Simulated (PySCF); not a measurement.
C₆H₁₂Cu (SMILES [CH2]1=[CH2]->[Cu+]<-123(<-[CH2]=[CH2]->2)<-[CH2]=[CH2]->3) (charge +1)

```yaml
atoms:
  - { symbol: Cu, position_ang: [-0.0032, 0.0000, 0.0128] }
  - { symbol: C, position_ang: [2.1242, 0.5670, -0.0145] }
  - { symbol: C, position_ang: [2.0505, -0.7885, 0.0657] }
  - { symbol: H, position_ang: [2.2585, 1.0694, -0.9779] }
  - { symbol: H, position_ang: [2.2550, 1.1803, 0.8827] }
  - { symbol: H, position_ang: [2.1173, -1.3020, 1.0304] }
  - { symbol: H, position_ang: [2.1269, -1.4127, -0.8302] }
  - { symbol: C, position_ang: [-0.3461, 2.1733, -0.0426] }
  - { symbol: C, position_ang: [-1.5576, 1.5557, -0.0550] }
  - { symbol: H, position_ang: [0.0918, 2.5399, 0.8916] }
  - { symbol: H, position_ang: [0.1303, 2.5027, -0.9715] }
  - { symbol: H, position_ang: [-2.0878, 1.3708, -0.9948] }
  - { symbol: H, position_ang: [-2.1271, 1.4095, 0.8684] }
  - { symbol: C, position_ang: [-0.5754, -2.1256, 0.0395] }
  - { symbol: C, position_ang: [-1.7155, -1.3844, 0.0326] }
  - { symbol: H, position_ang: [-0.1587, -2.5293, -0.8889] }
  - { symbol: H, position_ang: [-0.1557, -2.5093, 0.9749] }
  - { symbol: H, position_ang: [-2.2434, -1.1503, 0.9627] }
  - { symbol: H, position_ang: [-2.2466, -1.1731, -0.9009] }
```

Geometry: PBE0-D3(BJ)/def2-SVP.

Computed with B3LYP/def2-SVPD, SCF density, gas phase in PySCF.

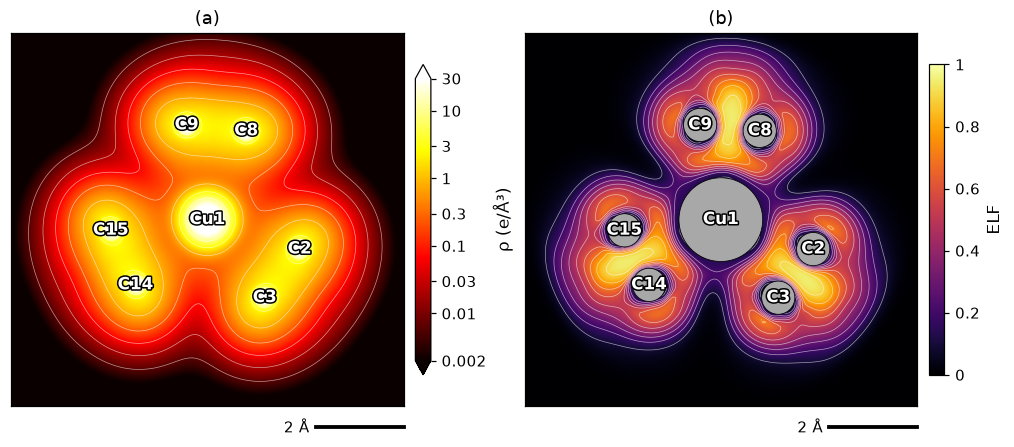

Figure 1. (a) electron density; (b) ELF on the plane of atoms C3, Cu1 and C9. Grey discs cover the atomic cores in the ELF map.

Question: What does the map show?

Answer:
- Atoms in the plane: Cu and C.
- C–C (1.36 Å): the density is about 2.2 e/Å³ at the midpoint; the ELF peaks at about 0.95 between the atoms, as expected for localised, covalent bonding.
- C–Cu (2.20 Å): the density is about 0.41 e/Å³ at the midpoint; the ELF peaks at about 0.70 in the valence shell of C, 0.8 Å from its nucleus, and is about 0.25 at the midpoint.

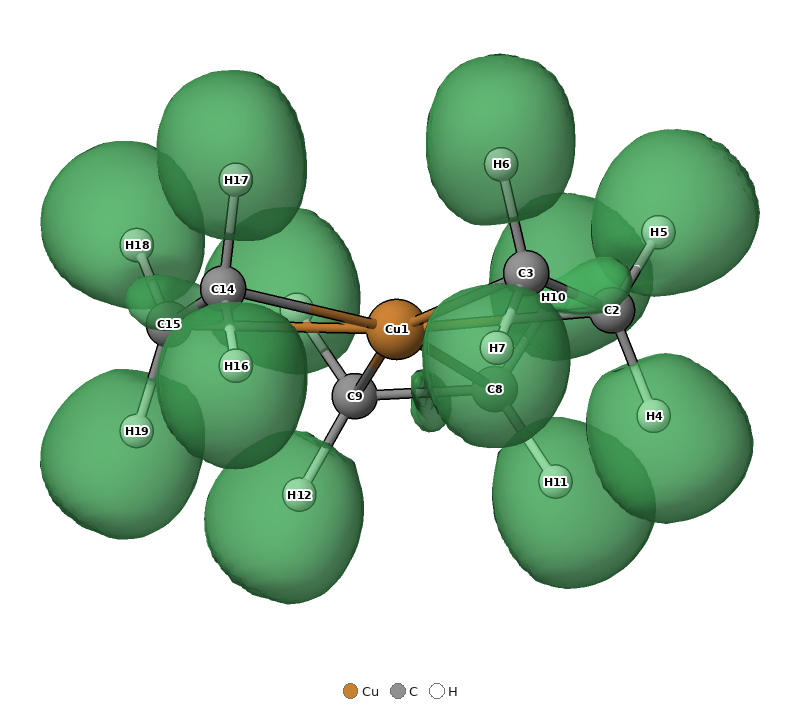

Figure 2. Isosurface of the ELF at 0.9 (green), seen from one side. Core shells and regions of very low density are left out.

Question: What do the ELF domains correspond to?

Answer: The surface consists of three regions between bonded C–C atoms (shared pairs) and twelve regions around hydrogen nuclei.

Time and hardware: the TDDFT B3LYP/def2-SVPD run behind this (19 atoms in its input) took 3.3 min (wall time) on one thread of Intel Xeon at 2.5 GHz, with a peak memory of 1.1 GiB. The host was shared with other jobs.
